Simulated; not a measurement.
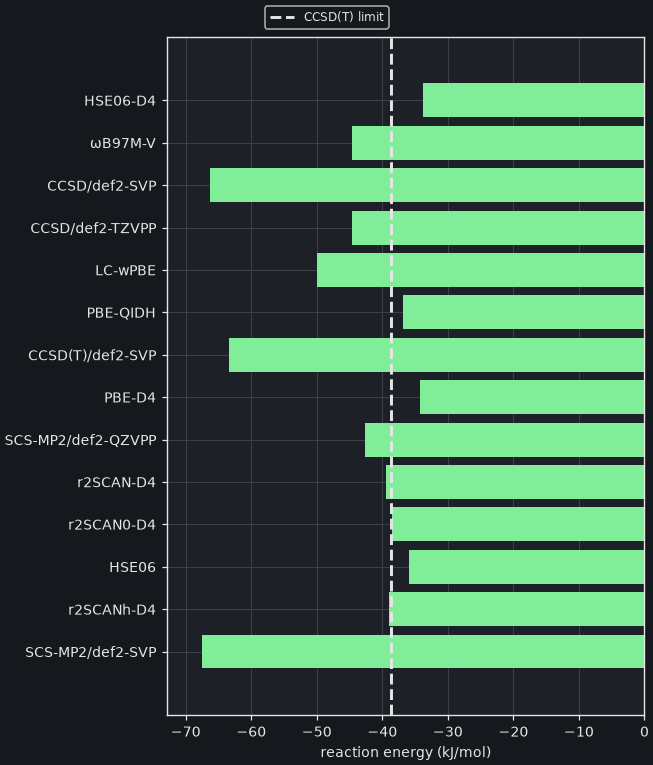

Electronic reaction energy of HfH₂SOClF ([OH][Hf]([F])([SH])[Cl]) + H₂O (O) → HfH₂O₂ClF ([OH][Hf]([OH])([F])[Cl]) + H₂S (S) (SMILES in brackets) at several levels (functionals in def2-TZVPP unless a basis is named), isolated molecules at PBE0-D4 triple-zeta geometries, minima by their frequencies, no zero-point or thermal terms. The line is frozen-core CCSD(T) at the basis limit (MP2 extrapolated from triple and quadruple zeta, plus CCSD(T) less MP2 in a smaller set). PBE-QIDH holds a correlation term that converges slowly with the basis, so part of the distance to the limit is basis error. No dispersion term is added to LC-wPBE, PBE-QIDH and HSE06. The distance of CCSD/def2-SVP, CCSD/def2-TZVPP, CCSD(T)/def2-SVP, SCS-MP2/def2-QZVPP and SCS-MP2/def2-SVP to the limit includes basis error. Core potentials past Kr.

Q: What range do the values span, the line included?

A: From −67.5 kJ/mol (SCS-MP2/def2-SVP) to −33.8 kJ/mol (HSE06-D4).

Q: Give the values.

A:
```csv
level,kJ/mol,less CCSD(T) limit
HSE06-D4,−33.8,4.8
ωB97M-V,−44.6,−6.0
CCSD/def2-SVP,−66.3,−27.7
CCSD/def2-TZVPP,−44.7,−6.1
LC-wPBE,−50.0,−11.4
PBE-QIDH,−36.9,1.8
CCSD(T)/def2-SVP,−63.4,−24.7
PBE-D4,−34.2,4.4
SCS-MP2/def2-QZVPP,−42.7,−4.1
r2SCAN-D4,−39.4,−0.8
r2SCAN0-D4,−38.5,0.1
HSE06,−36.0,2.6
r2SCANh-D4,−39.0,−0.3
SCS-MP2/def2-SVP,−67.5,−28.9
CCSD(T) limit,−38.6,0.0
```

Note: outer-core shells are correlated without core-valence functions, which makes the correlated values less sure; spin-orbit coupling is left out, and with Hf it can shift these values.
